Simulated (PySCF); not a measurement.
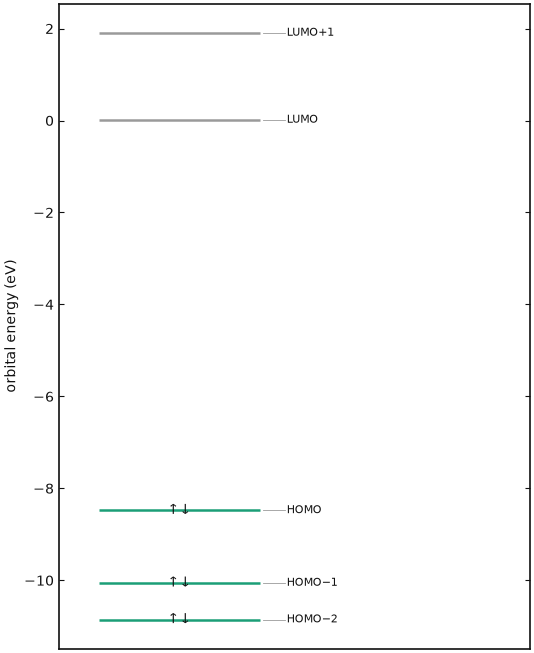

Kohn-Sham orbital energies near the frontier, ωB97X-D/def2-SVPD, PySCF, at a PBE0-D3(BJ)/def2-SVP geometry (no frequency check), isolated molecule; empty levels in grey, levels within 0.03 eV side by side.

### Which molecule has this level scheme?
A. C₄H₆BF, SMILES BC1=C(F)CC1
B. CH₅AlClN, SMILES C[NH][AlH][Cl], singlet
C. C₄H₅ClGe, SMILES Cl[C]1=CC=[CH][GeH2]1, singlet
D. CH₆ClFOSi₂, SMILES F[Si@H](CCl)O[SiH3]

Option C. HOMO −8.48 eV, LUMO 0.01 eV, separation 8.49 eV.

Known limits of this run: empty levels above zero depend strongly on the basis.

Timing: 4 timed runs behind this (TDDFT wB97X-D/def2-SVPD; inputs of 9 to 12 atoms) took 21 s to 3.5 min of wall time each, on one thread of Arm Neoverse V1. The hosts were shared with other jobs, which can slow a run.
